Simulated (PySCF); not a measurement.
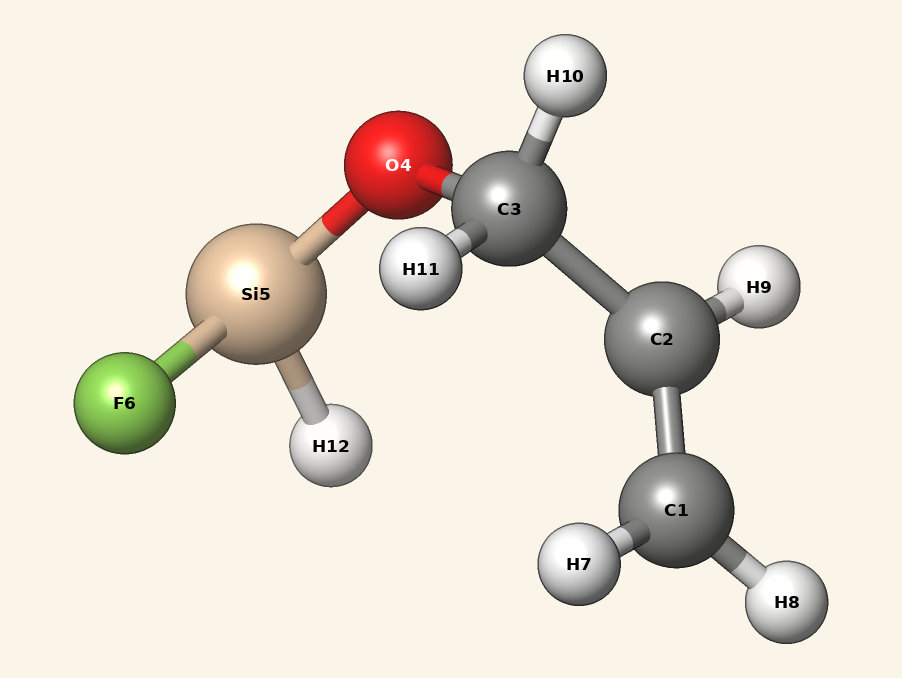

Charge 0, doublet. The computed structure is the end point of a GFN2-xTB optimisation. No frequency run is at hand to confirm it as a minimum. Level of theory: UKS B3LYP, pcH-1 on C F H O Si, non-relativistic (PySCF 2.14.0). Fermi-contact and spin-dipolar terms alone, no spin-orbit part.

**Which nucleus has the largest dipolar (anisotropic) hyperfine coupling?**

19F at F6: principal values −131.4, −124.6, 256.0 MHz.

List the isotropic and dipolar parts for the nuclei with the largest dipolar parts, one of each equivalent set.

```
atom  isotope  a_iso (MHz)     dipolar part (MHz)
  F6      19F        153.9  −131.4, −124.6, 256.0
 Si5     29Si       −846.8     −144.4, 70.2, 74.2
  O4      17O       −109.7         −9.7, 4.0, 5.8
 H12       1H        234.4        −7.0, −0.5, 7.5
  C3      13C         21.8        −3.3, −3.1, 6.3
 H10       1H         −2.1        −2.3, −1.2, 3.5
 H11       1H         −2.4        −2.5, −0.8, 3.3
  H9       1H          0.0        −1.1, −0.8, 1.9
```

The geometry is semi-empirical. Around Si such bond lengths and angles can be off by a tenth of an ångström or more and by several degrees, and values that hang on the shape move with them.

The PySCF run behind this (12 atoms in its input) took 45 s of wall time on one thread of Arm Neoverse V1, with a peak memory of 0.84 GiB. The host was shared with other jobs, which can slow a run.
